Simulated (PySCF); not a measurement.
Consider C$_{4}$H$_{9}$ClO$_{2}$Si$_{2}$.

Input file:

```
{"job": {"kind": "nmr", "xc": "PBE0", "basis": "pcSseg-1"}, "charge": 0, "multiplicity": 1}
C      2.530183     0.162548     0.441714
C      1.065499     0.512127     0.407355
O      0.561450     1.282389     1.200900
C      0.238052    -0.164061    -0.615533
C     -0.967836     0.719442    -0.942136
Si    -2.030773     0.716423     0.641219
Cl    -3.975405     0.641751     0.107070
O     -1.655645    -0.816365     1.149721
Si    -0.503139    -1.655767     0.383870
H      3.036867     0.722440    -0.344058
H      2.676614    -0.897741     0.253738
H      2.963222     0.440321     1.399179
H      0.821076    -0.450698    -1.489194
H     -1.528351     0.291625    -1.776354
H     -0.634725     1.711649    -1.247638
H     -1.904647     1.603226     1.771401
H     -1.082917    -2.614902    -0.547890
H      0.381714    -2.198089     1.400702
```

Run with:

```sh
OMP_NUM_THREADS=1 python probes_run.py task.json out
```

Geometry: GFN2-xTB.

Level of theory: PBE0/pcSseg-1, SCF density, gas phase, non-relativistic (PySCF).

Question: What will maps of the electron density and electron localisation function show?

Answer: C–O (1.22 Å): the density is about 3.2 e/Å³ at the midpoint; the ELF peaks at about 0.85 between the atoms; a short, multiple covalent bond.
C–C (1.48 Å): the density is about 1.8 e/Å³ at the midpoint; the ELF peaks at about 0.95 between the atoms; a covalent bond.

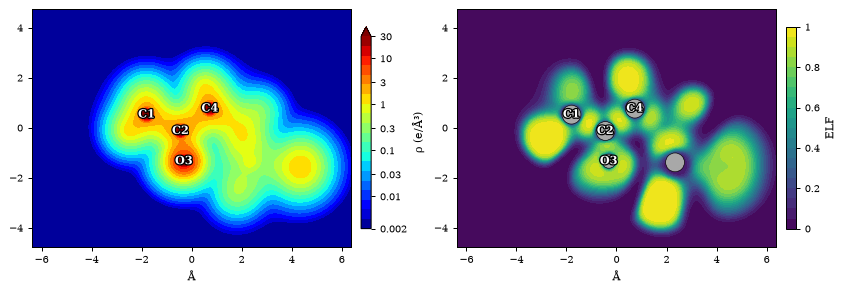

Computed electron density and electron localisation function on the plane of atoms C1, C2 and O3, in this order. Grey discs cover the atomic cores in the ELF map. 

Cost: the PBE0/pcSseg-1 NMR shielding run behind this (18 atoms in its input) took 94 s of wall time on one thread of Arm Neoverse N1, with a peak memory of 1.1 GiB. The host was shared with other jobs.
